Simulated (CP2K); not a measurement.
Consider beta-propiolactone at its PBE geometry (Å).

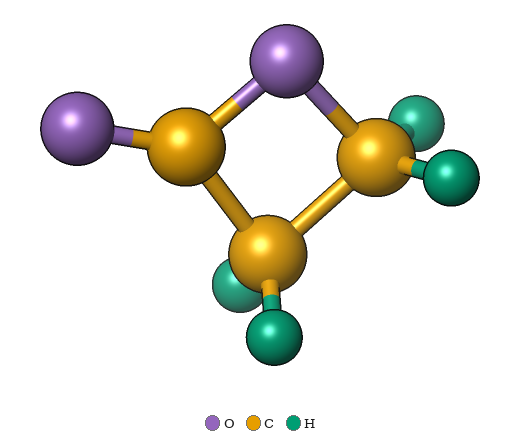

The molecule (oxygen purple, carbon orange, hydrogen teal).

```xyz
9

O     2.3390    0.1002    0.4114
C     1.1583   -0.0611    0.2524
C    -0.0365    0.7084   -0.3100
C    -0.8323   -0.5464    0.0695
O     0.4085   -1.1851    0.5939
H    -0.2730    1.6223    0.2460
H     0.0417    0.9362   -1.3784
H    -1.5674   -0.4373    0.8741
H    -1.2383   -1.1371   -0.7590
```

Method: CP2K XAS_TDP, all-electron GAPW, PBEh(45%), aug-cc-pVDZ, TDA, no relativity.

Q: Where do the C K-edge lines lie, and how strong are they?

Leading lines: C2 283.57 eV, C3 284.52 eV and C4 284.69 eV. The leading line of an atom is its first one with 35 % of the strongest within 2.5 eV of its lowest line over the strength cut. 

The first six lines of each atom with a strength over 0.0015:

```tsv
atom	energy (eV)	states	strength, one atom
C2 (bonded to C and 2 O)	283.57	1	0.0757
	288.08	1	0.0029
	288.30	1	0.0198
	288.89	1	0.0052
	289.58	1	0.0059
	289.80	1	0.0109
C3 (bonded to 2 C and 2 H)	283.96	1	0.0041
	284.52	1	0.0095
	285.08	1	0.0191
	285.42	1	0.0170
	285.50	1	0.0073
	286.26	1	0.0141
C4 (bonded to C, O and 2 H)	284.69	1	0.0537
	285.72	1	0.0066
	285.87	1	0.0098
	286.50	1	0.0158
	286.76	1	0.0061
	287.46	1	0.0205
```

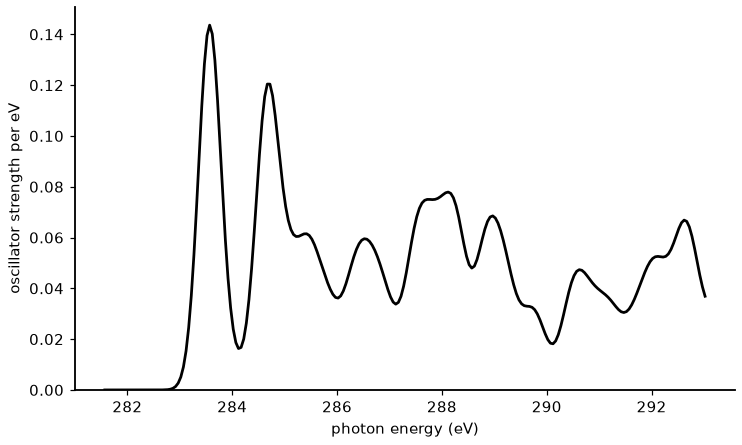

All atoms added, broadened by 0.5 eV.

Lines are vertical, at one geometry, with no vibrational structure. Without a correction of the core level, line positions, and the gaps between valence and Rydberg lines, follow the share of exact exchange. At this level such K lines come out 3 to 6 eV under measured ones. These values hold no scalar relativity, about 0.1 eV for C 1s. Rydberg lines, and the discretised continuum above threshold, depend on the basis and the box.

Run time: 39 s on 4 threads of Arm Neoverse V1, shared host (CP2K, core-level spectrum, PBEh(45%), all-electron, C3H4O2, 9 atoms, basis aug-cc-pVDZ).

[Banner, clock and machine lines of the logs are left out without a mark of their own.]

[Logs are printed without paths, hosts, clocks, repeated set-up lines and the standing remarks that a program may print on its own settings, such as how far it seeks lower states.]

[Hosts, paths, dates, database ids (printed as entryN), source tags and the programs' standing remarks are cut or masked in the printed files.]
